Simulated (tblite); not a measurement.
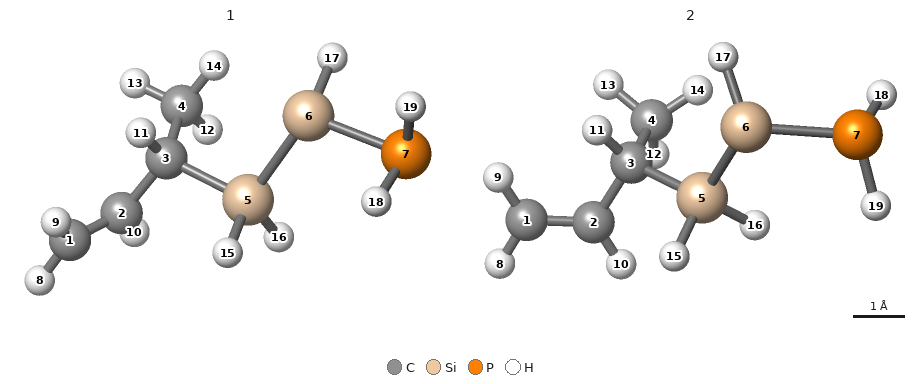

Two geometries of C$_{4}$H$_{12}$PSi$_{2}$ (multiplicity 2), drawn at one scale. One is the start of a relaxation, the other its converged end. Style: ball-and-stick. Shown at a tilt.

Computed with tblite 0.8.0, GFN2-xTB geometry optimisation, gas phase. 

Which geometry has the lower energy?

Structure 1 is the relaxed one. H18 moves most after the best rigid fit: 3.07 Å. By element the largest moves are H 3.07 Å, Si 1.03 Å, C 0.60 Å, P 0.42 Å. Some distances before and after: Si5–Si6 2.217 → 2.316 Å, C3–Si5 1.829 → 1.922 Å, P7–H18 1.456 → 1.383 Å, Si6–P7 2.198 → 2.237 Å. Among the angles between lasting bonds that change: H18–P7–H19 108.1° → 92.4°, Si6–P7–H18 109.6° → 95.6°, Si6–P7–H19 108.8° → 96.5°. Among other motions, groups turn about Si6–P7 by about 130°, Si5–Si6 by about 50°, C2–C3 by about 35°. After 278 geometry steps the energy has fallen by 1.252 eV.

Timing: the GFN2-xTB geometry optimisation behind this (19 atoms in its input) needed 9.2 s (wall time) on one thread of AMD EPYC, with a peak memory of 0.18 GiB. The host was shared with other jobs.
